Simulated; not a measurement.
# Magnetic state of 1 ML Fe on W(001), 2 substrate layers from several starts

Aim: find out whether 1 ML Fe on W(001), 2 substrate layers carries moments, and which collinear order costs least.

Program: an electronic-structure code. Level of theory: LDA; plane-wave spin-polarised DFT, collinear, PAW, relaxation of atoms; PAW set soft_1. Results are calculated unless marked as measured.

### Step 1. Set-up

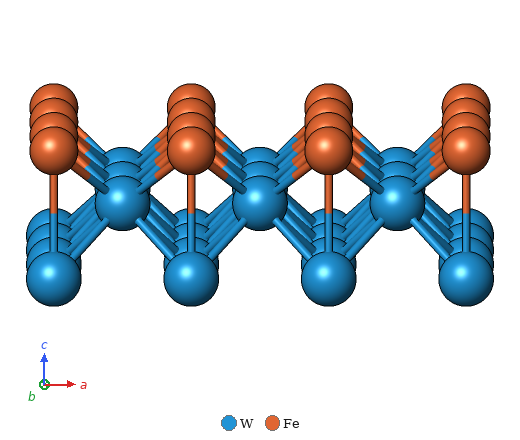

The cell as given, nearly edge on (tungsten blue, iron orange). 3×3×1 cells are drawn. Some periodic images of atoms are drawn too.

The cell holds 3 atoms: 2 W and 1 Fe. Cell: a = 3.165 Å, b = 3.165 Å, c = 16.965 Å, α = 90.0°, β = 90.0°, γ = 90.0°. pseudomorphic film on a typed substrate lattice, hard-sphere layer spacings, unrelaxed, 14 A of vacuum. Vacuum lies along c.

### Step 2. Coarse relaxation

The free atoms are relaxed at fixed cell.

input.yaml reads:

```yaml
crystal:
  lattice:
    - [3.16469, 0.0, 0.0]
    - [0.0, 3.16469, 0.0]
    - [0.0, 0.0, 16.964776]
  atoms:
    - { symbol: W, position: [0.0, 0.0, 0.41262] }
    - { symbol: W, position: [0.5, 0.5, 0.505892] }
    - { symbol: Fe, position: [0.0, 0.0, 0.58738], spin: 2.8 }
magnetization:
  spin_polarized: true
kpoints:
  mp_grid: { grid: [10, 10, 1] }
hamiltonian:
  xc: lda
  pseudopotentials: { kind: paw, paw: { folder: soft_1 }, xc_functional: pbe }
scf:
  occupations: { method: fermi_dirac, width: 0.05 }
  lower_state_search: "off"
relax:
  adjacent_minimum: "off"
  f_tol: 0.05
  max_steps: 40
```

Run with:

```
> dft run input.yaml --threads 4 --pin off --max-ram 8192MiB --backend cpu --events-out ev --progress --plain --runs-dir out
```

Numbers of over 12 decimals in the logs are rounded to 6 here.

Log:

```text
Engine: dft, x86_64-unknown-linux-gnu
Pseudopotentials: kind: paw
Pseudopotential: W, paw, valence charge 14, recommended cutoff 420 eV (normal), soft_1/W.paw
Pseudopotential: Fe, paw, valence charge 16, recommended cutoff 420 eV (normal), soft_1/Fe.paw
Functional definition: SPW92
  exchange = slater_x
  correlation = pw_c
Crystal: 3 atoms, lattice volume = 169.907 Å³
Basis set: ecut = 420 eV, 3337 PW (Γ)
Bands: 29, of which v1, the nominal top of the filled ones, is band 22 counted from 1 (21 counted from 0)
Symmetry: 8 space group operations
Space group: P4mm (ITA 99), of the structure as read, at distance tolerance 5.5e-5 Å
Magnetic group: BNS 99.163 (UNI 823), of the structure as read, at distance tolerance 5.5e-5 Å
k-points: 21 of 100
Non-local potential: W, projectors of the file, l = 0: 3, l = 1: 2, l = 2: 2, l = 3: 1
Non-local potential: Fe, projectors of the file, l = 0: 3, l = 1: 2, l = 2: 3, l = 3: 1
PAW form: soft (Blöchl's): semilocal exchange-correlation on the pseudo side does not see the compensation charge
PAW frozen core: W, regenerated for the run's functional, and the local potential with it (the file was generated under x = pbe(κ = 0.804, μ = 0.219515), c = pbe(β = 0.066725))
PAW frozen core: Fe, regenerated for the run's functional, and the local potential with it (the file was generated under x = pbe(κ = 0.804, μ = 0.219515), c = pbe(β = 0.066725))
PAW one-centre angular grid: W, 590 points (default); XC on 64 Gauss nodes
PAW one-centre angular grid: Fe, 590 points (default); XC on 64 Gauss nodes
Initial density: superposition of atomic densities (neutral atoms: chi_scale 0, normalization atom)
Starting moments: Σ|m| = 2.8 μB on 1 of 3 sites
Initial wavefunctions: pseudopotential atomic-orbital guess
Functional: x = slater, c = lda
SCF iter   1: F=—  HF=-24678.670394 eV  |F-HF|=—  |Δ(HF+E_count)|=         —  Δρ=6.64e-2 (↑2.55e-2 ↓6.64e-2)  dr2=4.86e1  dr2_m=1.05e0  M=2.163 μB ∫|m|=2.264 μB  β_m=0.30  ethr=3.10e-3  ⟨swp⟩=8.2  Hψ=6127  notcnv=0
preconditioner: auto → LDOS  [metal: Δε(μ)=0.015 eV  Ē_g=4.826 eV  σ=0.050 eV  W_gap=0.08  n_scr=30 (ndim 8)  ℏωp=12.7 eV  f_vac=0.594  D(μ)=5.71/eV (n_scr^D=40)]
spin=Collinear: LDOS preconditioning applied to the charge; magnetization (m = ρ↑ − ρ↓) channel mixes plain (no charge-response kernel on spin).
SCF iter   2: F=—  HF=-24676.609393 eV  |F-HF|=—  |Δ(HF+E_count)|=    2.06e0  Δρ=4.10e-2 (↑1.56e-2 ↓4.10e-2)  dr2=1.90e1  dr2_m=4.01e-1  M=2.089 μB ∫|m|=2.253 μB  β_m=0.30  ethr=3.10e-3  ⟨swp⟩=3.0  Hψ=2411  notcnv=0  defer=13
SCF iter   3: F=—  HF=-24675.736922 eV  |F-HF|=—  |Δ(HF+E_count)|=   8.72e-1  Δρ=8.53e-3 (↑8.53e-3 ↓6.94e-3)  dr2=6.13e-1  dr2_m=3.47e-2  M=2.369 μB ∫|m|=2.680 μB  β_m=1.00  ethr=3.10e-3  ⟨swp⟩=3.7  Hψ=2495  notcnv=0  defer=13
SCF iter   4: F=—  HF=-24675.731413 eV  |F-HF|=—  |Δ(HF+E_count)|=   5.51e-3  Δρ=7.13e-3 (↑4.98e-3 ↓7.13e-3)  dr2=7.14e-1  dr2_m=4.82e-3  M=2.367 μB ∫|m|=2.748 μB  β_m=0.30  ethr=1.39e-3  ⟨swp⟩=2.6  Hψ=2149  notcnv=0  defer=11
SCF iter   5: F=—  HF=-24675.705123 eV  |F-HF|=—  |Δ(HF+E_count)|=   2.63e-2  Δρ=4.23e-3 (↑3.12e-3 ↓4.23e-3)  dr2=4.19e-2  dr2_m=1.86e-2  M=2.500 μB ∫|m|=2.920 μB  β_m=1.00  ethr=1.39e-3  ⟨swp⟩=2.0  Hψ=1426  notcnv=0  defer=11
SCF iter   6: F=—  HF=-24675.705074 eV  |F-HF|=—  |Δ(HF+E_count)|=   4.95e-5  Δρ=3.29e-3 (↑1.15e-3 ↓3.29e-3)  dr2=7.57e-2  dr2_m=4.34e-3  M=2.592 μB ∫|m|=3.046 μB  β_m=1.00  ethr=9.53e-5  ⟨swp⟩=2.1  Hψ=1746  notcnv=0  defer=12
SCF iter   7: F=—  HF=-24675.706275 eV  |F-HF|=—  |Δ(HF+E_count)|=   1.20e-3  Δρ=7.85e-4 (↑7.85e-4 ↓5.88e-4)  dr2=6.57e-3  dr2_m=2.89e-4  M=2.618 μB ∫|m|=3.082 μB  β_m=0.30  ethr=9.53e-5  ⟨swp⟩=1.1  Hψ=1225  notcnv=0  defer=12
Mixer restart at iter 7: flushing history
[...]
iter 14 did not close the SCF: its close was put off for the exchange–correlation potential of the local minority spin (scf_convergence_deferred on its scf_iter line)
SCF iter  14: F=-24675.716267 eV  HF=-24675.716282 eV  |F-HF|=1.46e-5  |Δ(HF+E_count)|=   2.25e-5  Δρ=5.66e-5 (↑4.79e-5 ↓5.66e-5)  dr2=1.58e-5  dr2_m=1.52e-6  M=2.747 μB ∫|m|=3.244 μB  β_m=0.86  ethr=1.12e-7  ⟨swp⟩=4.0  Hψ=3590  notcnv=0
iter 15 did not close the SCF: its close was put off for an unfilled level that stood over its bar (scf_convergence_deferred on its scf_iter line)
SCF iter  15: F=-24675.716281 eV  HF=-24675.716285 eV  |F-HF|=3.59e-6  |Δ(HF+E_count)|=   3.41e-6  Δρ=2.81e-5 (↑1.45e-5 ↓2.81e-5)  dr2=3.96e-6  dr2_m=3.84e-7  M=2.753 μB ∫|m|=3.252 μB  β_m=0.78  ethr=3.60e-8  ⟨swp⟩=2.0  Hψ=3733  notcnv=0
iter 16 did not close the SCF: its close was put off for an unfilled level that stood over its bar (scf_convergence_deferred on its scf_iter line)
SCF iter  16: F=-24675.716285 eV  HF=-24675.716285 eV  |F-HF|=6.09e-7  |Δ(HF+E_count)|=   1.71e-7  Δρ=1.29e-5 (↑5.20e-6 ↓1.29e-5)  dr2=6.56e-7  dr2_m=6.45e-8  M=2.755 μB ∫|m|=3.253 μB  β_m=0.81  ethr=8.99e-9  ⟨swp⟩=1.0  Hψ=2612  notcnv=0
iter 17 did not close the SCF: its close was put off for an unfilled level that stood over its bar (scf_convergence_deferred on its scf_iter line)
SCF iter  17: F=-24675.716285 eV  HF=-24675.716285 eV  |F-HF|=1.11e-7  |Δ(HF+E_count)|=   3.16e-8  Δρ=4.44e-6 (↑1.45e-6 ↓4.44e-6)  dr2=1.18e-7  dr2_m=5.20e-9  M=2.755 μB ∫|m|=3.254 μB  β_m=0.84  ethr=1.49e-9  ⟨swp⟩=1.0  Hψ=2633  notcnv=0
SCF iter  18: F=-24675.716285 eV  HF=-24675.716285 eV  |F-HF|=4.18e-9  |Δ(HF+E_count)|=  6.18e-11  Δρ=1.02e-6 (↑3.09e-7 ↓1.02e-6)  dr2=4.94e-9  dr2_m=2.89e-10  M=2.755 μB ∫|m|=3.254 μB  ethr=2.68e-10  ⟨swp⟩=1.0  Hψ=2782  notcnv=0
SCF 1 converged in 18 iterations: F = -24675.716285 eV  dr2 = 4.94e-9
[...]
relax step   1: F+E_penalty+E_count = -24675.71628527 eV  Δ(F+E_penalty+E_count) = +0.000e0 eV  max|allowed force component| = 2.779e0 eV/Å  Δτ_max = 0.0000 Å  (18 SCF iters, dr2 threshold 6.25e-5 eV, accepted)
[...]
relax step   2: F+E_penalty+E_count = -24676.26135107 eV  Δ(F+E_penalty+E_count) = -5.451e-1 eV  max|allowed force component| = 9.356e-1 eV/Å  Δτ_max = 0.1958 Å  (8 SCF iters, dr2 threshold 1.00e-4 eV, accepted)
[...]
relax step   4: F+E_penalty+E_count = -24676.35107880 eV  Δ(F+E_penalty+E_count) = -1.048e-2 eV  max|allowed force component| = 7.602e-2 eV/Å  Δτ_max = 0.0296 Å  (6 SCF iters, dr2 threshold 1.42e-5 eV, accepted)
[...]
relax step   5: F+E_penalty+E_count = -24676.35140337 eV  Δ(F+E_penalty+E_count) = -3.246e-4 eV  max|allowed force component| = 3.995e-2 eV/Å  Δτ_max = 0.0112 Å  (9 SCF iters, accepted)
SCF converged after 9 iterations
Magnetization: 2.3679 μB (23.1840 up, 20.8160 down)
Absolute magnetization: 2.6021 μB (∫|ρ↑−ρ↓|, with the PAW one-centre terms)
Spin contamination: 0.1403 ħ² per cell (⟨S²⟩ above its minimum at these occupations)
Per-site moments (μB) at R_I (Å): [(0.212405, 1.011426), (-0.042619, 1.034019), (1.934202, 1.011426)]
Free energy (F): -24676.351403 eV
Harris-Foulkes:  -24676.351403 eV  (|F-HF|=2.43e-9)
Internal energy: -24676.325806 eV  (E = F + TS)
E sigma→0 (E₀):  -24676.338604 eV
Entropy (-TS):   -0.025598 eV (-8.533 meV/atom)
Fermi energy:    2.067455 eV
--- Per-component energies (eV) ---
  E_band       = -1201.494886
  E_kinetic    = 1178.341137
  E_local      = -33567.047707  (includes V_loc(G=0)·N_el)
  E_nonlocal   = 260.318826
  E_hartree    = 16097.235086
  E_xc         = -638.434828
  E_vxc        = -600.652134  (∫ρ·V_xc dr)
  E_paw        = -17974.125003  (= ΣΔE_a)
  E_vpaw       = -666.922021  (= ΣTr[D̂ρ^β])
  E_aug_tail   = -0.000589  (compensation charges beyond the density's cutoff)
  E_ewald      = 9966.419237
  E_core_change = 0.968035  (= ΣΔE_core)
  E_smearing   = -0.025598  (= −TS)
  E_closure    = 0.000000  (closes the sum)
  Σ components = -24676.351403   (vs F -24676.351403, Δ=0.00e0)
--- Forces (eV/Å), atoms counted from 1 ---
  atom   1  W      0.00000000     0.00000000    -0.02212728
  atom   2  W     -0.00000000     0.00000000    -0.01780171
  atom   3  Fe     0.00000000     0.00000000     0.03996444
  max |Σ_I F_I| component: 3.54e-5 eV/Å
--- Relaxed structure (5 steps of the walk, 5 accepted, 0 SCFs on fresh bases) ---
  F+E_penalty+E_count = -24676.35140337 eV   max|allowed force component| = 3.995e-2 eV/Å
  atoms:
    - { symbol: W, position: [0, 0.0, 0.427805] }
    - { symbol: W, position: [0.5, 0.5, 0.505751] }
    - { symbol: Fe, position: [0, 0.0, 0.572336] }
```

Wall time 14 s (4 threads of AMD EPYC 9R45, shared host); peak memory 0.6 GiB; 30 s of CPU time.

Step by step:

```
step  energy less that of the first step (eV)  largest force component (eV/Å)
   1                                   0.0000                          2.7788
   2                                  -0.5451                          0.9356
   3                                  -0.6243                          0.3542
   4                                  -0.6348                          0.0760
   5                                  -0.6351                          0.0400
```

The run keeps the 8 symmetry operations that it works with, so distortions that break them were not tested.

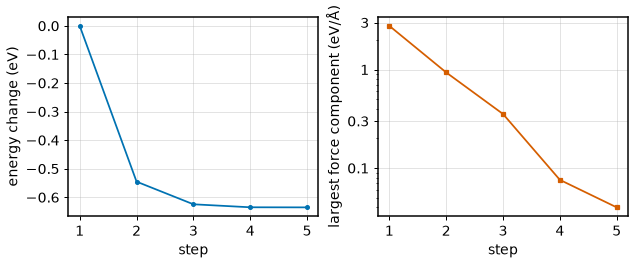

Energy and largest force along the relaxation.

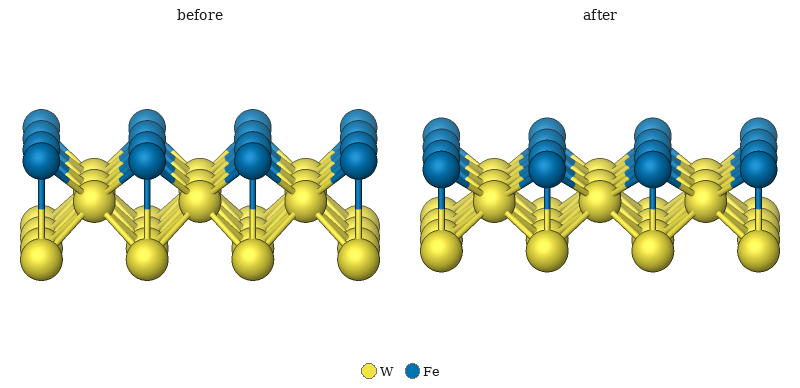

Before and after, at one scale.

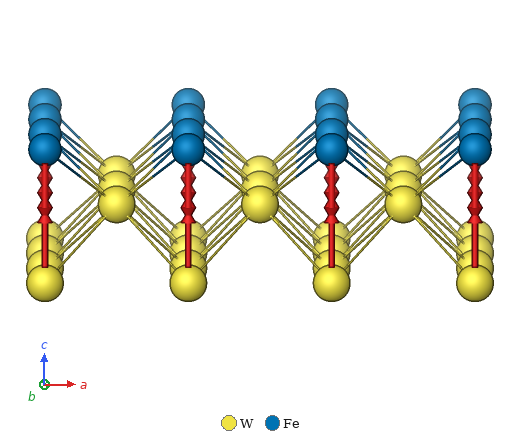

Displacements in the relaxation, exaggerated; the longest in the cell stands for 0.26 Å. 3×3×1 cells are drawn. Some periodic images of atoms are drawn too.

The atoms that moved most (Å):

```
atom     dx     dy      dz  length
  W1  0.000  0.000   0.258   0.258
 Fe3  0.000  0.000  -0.255   0.255
```

The relaxed structure:

```xyz
3
Lattice="3.1647 0.0000 0.0000 0.0000 3.1647 0.0000 0.0000 0.0000 16.9648" Properties=species:S:1:pos:R:3
W     0.0000    0.0000    7.2576
W     1.5823    1.5823    8.5800
Fe    0.0000    0.0000    9.7096
```

The relaxation ends 212 meV an atom lower, with a largest force component of 0.040 eV/Å.

### Step 3. Relaxing the structure

Starting from the last geometry, the atoms are relaxed further.

input.yaml, the sections that differ from step 2:

```yaml
crystal:
  lattice:
    - [3.16469, 0.0, 0.0]
    - [0.0, 3.16469, 0.0]
    - [0.0, 0.0, 16.964776]
  atoms:
    - { symbol: W, position: [0.0, 0.0, 0.42780459] }
    - { symbol: W, position: [0.5, 0.5, 0.50575144] }
    - { symbol: Fe, position: [0.0, 0.0, 0.57233596], spin: 2.8 }
kpoints:
  mp_grid: { grid: [14, 14, 1] }
relax:
  adjacent_minimum: "off"
  f_tol: 0.01
  max_steps: 60
# magnetization, hamiltonian, scf: as in step 2
```

Log:

```text
[...]
Crystal: 3 atoms, lattice volume = 169.907 Å³
Basis set: ecut = 420 eV, 3337 PW (Γ)
Bands: 29, of which v1, the nominal top of the filled ones, is band 22 counted from 1 (21 counted from 0)
Symmetry: 8 space group operations
[...]
k-points: 36 of 196
[...]
Starting moments: Σ|m| = 2.8 μB on 1 of 3 sites
[...]
SCF iter   1: F=—  HF=-24679.793085 eV  |F-HF|=—  |Δ(HF+E_count)|=         —  Δρ=6.04e-2 (↑2.30e-2 ↓6.04e-2)  dr2=3.35e1  dr2_m=1.04e0  M=2.161 μB ∫|m|=2.269 μB  β_m=0.30  ethr=3.10e-3  ⟨swp⟩=9.1  Hψ=11924  notcnv=0
[...]
SCF iter  16: F=-24676.352232 eV  HF=-24676.352232 eV  |F-HF|=6.62e-10  |Δ(HF+E_count)|=   1.89e-9  Δρ=3.09e-7 (↑2.22e-7 ↓3.09e-7)  dr2=7.00e-10  dr2_m=1.82e-11  M=2.375 μB ∫|m|=2.615 μB  ethr=3.12e-11  ⟨swp⟩=1.0  Hψ=4538  notcnv=0
SCF 1 converged in 16 iterations: F = -24676.352232 eV  dr2 = 7.00e-10
[...]
relax step   1: F+E_penalty+E_count = -24676.35223239 eV  Δ(F+E_penalty+E_count) = +0.000e0 eV  max|allowed force component| = 2.080e-2 eV/Å  Δτ_max = 0.0000 Å  (16 SCF iters, dr2 threshold 2.50e-6 eV, accepted)
[...]
SCF 2 converged in 6 iterations: F = -24676.352256 eV  dr2 = 1.94e-8
relax step   2: F+E_penalty+E_count = -24676.35225557 eV  Δ(F+E_penalty+E_count) = -2.318e-5 eV  max|allowed force component| = 9.702e-3 eV/Å  Δτ_max = 0.0012 Å  (6 SCF iters, accepted)
SCF converged after 6 iterations
Magnetization: 2.3793 μB (23.1897 up, 20.8103 down)
Absolute magnetization: 2.6219 μB (∫|ρ↑−ρ↓|, with the PAW one-centre terms)
[...]
Per-site moments (μB) at R_I (Å): [(0.213086, 1.011682), (-0.044868, 1.034410), (1.949592, 1.011682)]
Free energy (F): -24676.352256 eV
[...]
Internal energy: -24676.327855 eV  (E = F + TS)
E sigma→0 (E₀):  -24676.340055 eV
Entropy (-TS):   -0.024401 eV (-8.134 meV/atom)
Fermi energy:    2.070329 eV
[...]
--- Forces (eV/Å), atoms counted from 1 ---
  atom   1  W      0.00000000     0.00000000    -0.00965933
  atom   2  W      0.00000000     0.00000000     0.00084214
  atom   3  Fe     0.00000000     0.00000000     0.00894656
  max |Σ_I F_I| component: 1.29e-4 eV/Å
--- Relaxed structure (2 steps of the walk, 2 accepted, 0 SCFs on fresh bases) ---
  F+E_penalty+E_count = -24676.35225557 eV   max|allowed force component| = 9.702e-3 eV/Å
  atoms:
    - { symbol: W, position: [0, 0.0, 0.427822] }
    - { symbol: W, position: [0.5, 0.5, 0.505681] }
    - { symbol: Fe, position: [0, 0.0, 0.572389] }
```

The job ended after 7.8 s (4 threads; peak memory 0.67 GiB).

Hardly anything moved in the relaxation; the energy changed by under 0.2 meV an atom.

### Step 4. Order 1, typed as ferro +

The density is converged from the given moments; the state reached depends on that start.

All moments start parallel, the simplest order.

input.yaml, the sections that differ from step 3:

```yaml
crystal:
  lattice:
    - [3.16469, 0.0, 0.0]
    - [0.0, 3.16469, 0.0]
    - [0.0, 0.0, 16.964776]
  atoms:
    - { symbol: W, position: [0.0, 0.0, 0.42782153] }
    - { symbol: W, position: [0.5, 0.5, 0.50568107] }
    - { symbol: Fe, position: [0.0, 0.0, 0.57238939], spin: 2.8 }
checkpoint:
  write: ground.run
  compress: false
  write_wavefunctions: false
  write_every: 100000
# magnetization, kpoints, hamiltonian, scf: as in step 3
# relax: removed
```

Log:

```text
[...]
Crystal: 3 atoms, lattice volume = 169.907 Å³
Basis set: ecut = 420 eV, 3337 PW (Γ)
Bands: 29, of which v1, the nominal top of the filled ones, is band 22 counted from 1 (21 counted from 0)
Symmetry: 8 space group operations
[...]
k-points: 36 of 196
[...]
Starting moments: Σ|m| = 2.8 μB on 1 of 3 sites
[...]
SCF iter   1: F=—  HF=-24679.787201 eV  |F-HF|=—  |Δ(HF+E_count)|=         —  Δρ=6.02e-2 (↑2.30e-2 ↓6.02e-2)  dr2=3.33e1  dr2_m=1.03e0  M=2.164 μB ∫|m|=2.271 μB  β_m=0.30  ethr=3.10e-3  ⟨swp⟩=9.2  Hψ=11925  notcnv=0
[...]
SCF iter  22: F=-24676.352256 eV  HF=-24676.352256 eV  |F-HF|=7.28e-12  |Δ(HF+E_count)|=  2.26e-10  Δρ=4.03e-8 (↑3.09e-8 ↓4.03e-8)  dr2=3.47e-11  dr2_m=1.30e-12  M=2.379 μB ∫|m|=2.620 μB  ethr=1.00e-12  ⟨swp⟩=1.0  Hψ=4487  notcnv=0
SCF 1 converged in 22 iterations: F = -24676.352256 eV  dr2 = 3.47e-11
[...]
SCF converged after 22 iterations
an eigenvalue changed by more than its tolerance at an iteration that met the thresholds in force, so the SCF went on 6 times, its first undamped step at iteration 16: the last check found none over its tolerance
Magnetization: 2.3793 μB (23.1897 up, 20.8103 down)
Absolute magnetization: 2.6219 μB (∫|ρ↑−ρ↓|, with the PAW one-centre terms)
[...]
Per-site moments (μB) at R_I (Å): [(0.213075, 1.011682), (-0.044866, 1.034410), (1.949618, 1.011682)]
Free energy (F): -24676.352256 eV
[...]
Internal energy: -24676.327855 eV  (E = F + TS)
E sigma→0 (E₀):  -24676.340055 eV
Entropy (-TS):   -0.024401 eV (-8.134 meV/atom)
Fermi energy:    2.070298 eV
[...]
```

Elapsed: 8.1 s, on 4 threads; peak memory 0.65 GiB.

Site moment by atom:

```
atom  site moment (μB)
  W1              0.21
  W2             -0.04
 Fe3              1.95
```

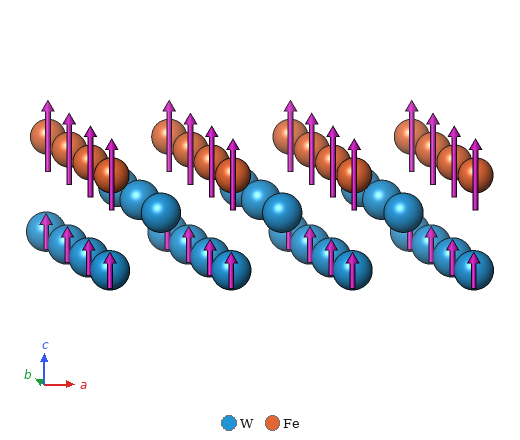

Site moment as arrows, the longest 1.95 μB. Up and down stand for the sign. Arrows give size and sign along the axis of quantisation, drawn up and down the page. Each arrow also spans its atom, so small moments look longer than they are. 3×3×1 cells are drawn. Some periodic images of atoms are drawn too.

The run ends ferromagnetic, with moments up to 1.95 μB.

(Continued in part 2 of 2.)

[Logs and program files are shortened in this print: banners, set-up blocks, solver, clock and traceback lines can be left out without a mark of their own.]

[Logs are printed without paths, hosts, clocks, repeated set-up lines and the standing remarks that a program may print on its own settings, such as how far it seeks lower states.]

[Hosts, paths, dates, database ids (printed as entryN), source tags and the programs' standing remarks are cut or masked in the printed files.]

[Where a cell is said to come from a database of computed structures, the database is the Materials Project.]
